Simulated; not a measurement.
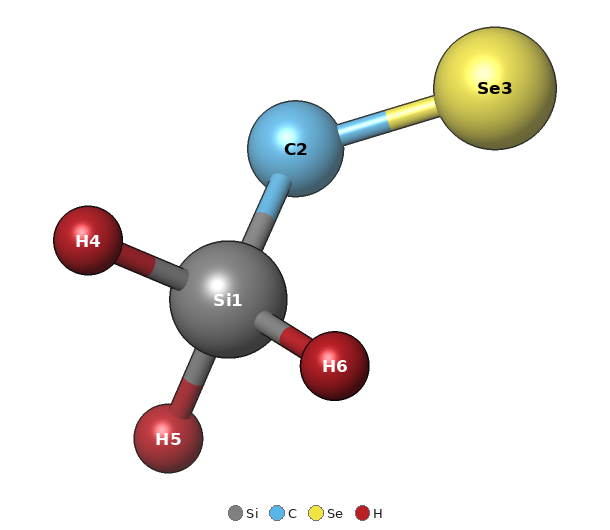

Atoms carry their numbers in the input. State: charge −1, singlet. The geometry was computed by an optimisation with PBE0-D4/def2-TZVPD. No frequency run is at hand to confirm it as a minimum.

What is the geometry at Si1?

Si1 has 4 neighbours (C2 at 1.86, H4 at 1.51, H5 at 1.51, H6 at 1.51 Å); the arrangement is tetrahedral.

Describe the coordination of atom 2.

C2 has 2 neighbours (Si1 at 1.86, Se3 at 1.80 Å); the arrangement is bent.

Timing: the PBE0-D4/def2-TZVPD relaxation behind this (6 atoms in its input) took 33 s of wall time on 2 threads of Arm Neoverse V2. The host was shared with other jobs. The program was a development build.
